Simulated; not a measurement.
## Electronic structure of C$_{4}$H$_{5}$BrF$_{2}$Si in real space

Input

```
crystal:
  periodic: [false, false, false]
  atoms:
    - {symbol: C, position_ang: [-0.027007, -0.127359, 1.671210]}
    - {symbol: C, position_ang: [0.047084, 1.001308, 0.755550]}
    - {symbol: C, position_ang: [0.133593, 1.910643, -0.044289]}
    - {symbol: C, position_ang: [0.230464, 3.004979, -0.981968]}
    - {symbol: Br, position_ang: [1.027590, 2.463089, -2.726656]}
    - {symbol: F, position_ang: [2.523443, -1.296264, 1.137240]}
    - {symbol: F, position_ang: [0.637728, -2.848958, 2.023276]}
    - {symbol: Si, position_ang: [0.940962, -1.605014, 1.031777]}
    - {symbol: H, position_ang: [0.616617, -1.999593, -0.351856]}
    - {symbol: H, position_ang: [-1.073448, -0.447891, 1.826848]}
    - {symbol: H, position_ang: [0.376067, 0.134020, 2.666657]}
    - {symbol: H, position_ang: [-0.752878, 3.421629, -1.237461]}
    - {symbol: H, position_ang: [0.878246, 3.810528, -0.611424]}
basis:
  gaussian:
    orbitals: def2-SVPD
hamiltonian:
  xc: {name: PBE0}
output: {forces: true, orbitals: {seedname: orbitals}}
```

Command:

```sh
dft run input.yaml --threads 4 --pin off --max-ram 7830MiB --events-out events.jsonl --progress --plain --runs-dir runs
```

Geometry: B3LYP/def2-SVP.

The calculation used isolated molecule in a Gaussian basis; Kohn-Sham density functional theory, functional PBE0.

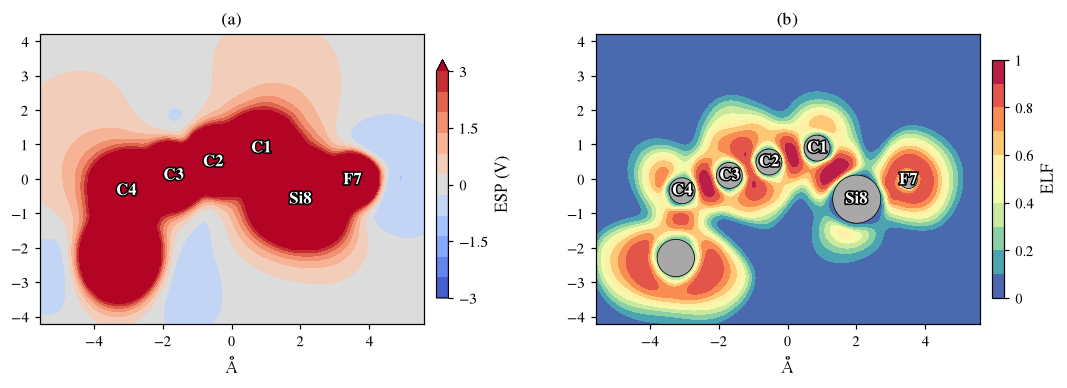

Figure 1. (a) molecular electrostatic potential; (b) ELF on the plane of atoms C2, C1 and Si8. Grey discs cover the atomic cores in the ELF map.

### Interpret the plot.

- The plane passes through C, F and Si nuclei.
- C–C (1.21 Å): the ELF peaks at about 0.85 between the atoms: a multiple bond.
- Si–F (1.62 Å): the ELF peaks at about 0.85 in the valence shell of F, 0.6 Å from its nucleus, and is about 0.45 at the midpoint.
- C–Si (1.88 Å): the ELF peaks at about 0.95 between the atoms: localised, covalent bonding.
- The ELF also peaks beside Br5 and F7, away from the bonds: lone-pair regions.
- In this plane, outside the dense part of the molecule, the potential is most negative (−0.8 V) near F7.

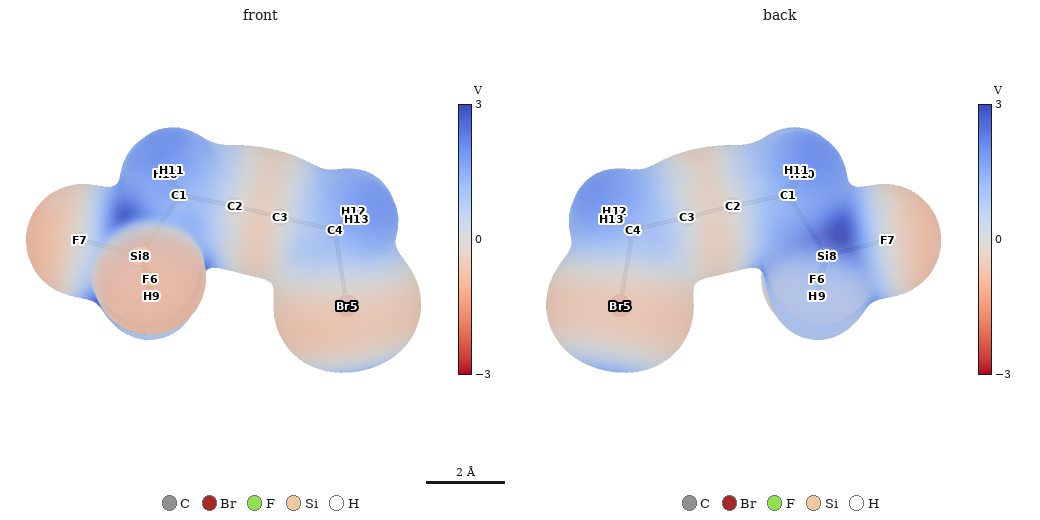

Figure 2. The molecular electrostatic potential painted on the density surface at 0.004 e/bohr³, seen from the front and from behind; red is negative and blue positive.

### Where is the surface potential most negative and most positive?

The most negative region (about −0.9 V) lies over F6, the most positive (about +2.8 V) over Si8. Br5 shows a σ-hole: about +1.2 V at the tip opposite its bond, against about −0.5 V on its flanks.

### How polar is the molecule by this calculation?

Its dipole moment is 2.75 D.

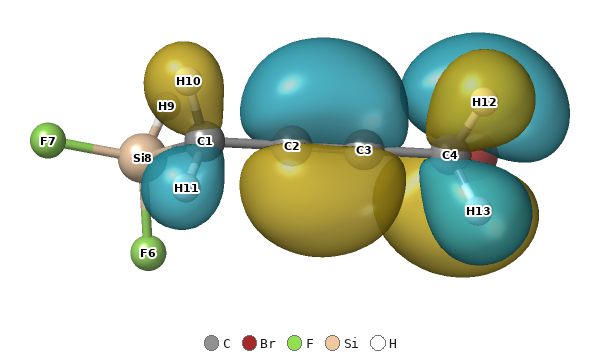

Figure 3. The HOMO−1 at ±0.06 Å⁻³ᐟ² (yellow and cyan are the two phases), seen from one side.

### What is the character of this orbital?

Its weight (Hirshfeld) is mainly on Br5 (about 40 %), C2 (about 20 %), C3 (about 20 %) and C4 (about 5 %). Its energy is −7.96 eV.

Timing: the run behind this (13 atoms in its input) took 8.4 s (wall time) on 4 threads of Arm Neoverse V1. The host was shared, so the time is rough. The program was a development build.
